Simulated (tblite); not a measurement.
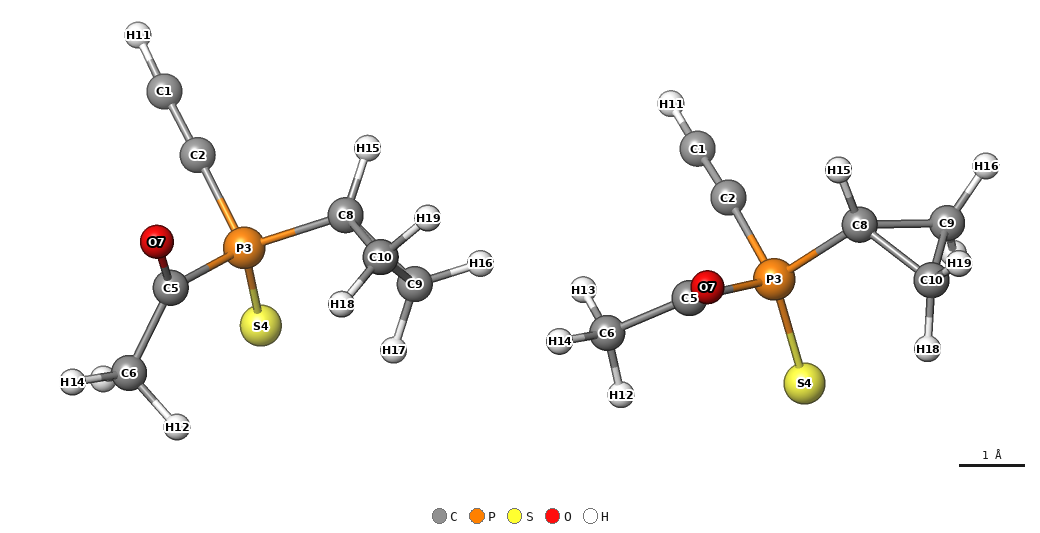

Two geometries of C7H9OPS, drawn at one scale. One is the start of a relaxation, the other its converged end. The picture is a ball-and-stick view, seen at a tilt.

Level of theory: GFN2-xTB geometry optimisation, gas phase in tblite 0.8.0. 

Which one is relaxed?

Answer. The right one is the relaxed one. Over 276 geometry steps the energy falls by 2.274 eV. The atom that moves furthest after the best rigid fit is H17 (1.80 Å). By element the largest moves are H 1.80 Å, S 1.07 Å, O 0.99 Å, C 0.98 Å, P 0.56 Å. Some distances before and after: P3–S4 1.707 → 1.940 Å, P3–C5 1.785 → 1.889 Å, C9–H17 1.121 → 1.082 Å, C6–H12 1.130 → 1.091 Å. Among the angles between lasting bonds that change: C5–P3–C8 112.9° → 103.3°, S4–P3–C8 109.7° → 117.3°, C9–C10–H19 112.4° → 119.4°. Groups turn about P3–C8 by about 65°, P3–C5 by about 55°.
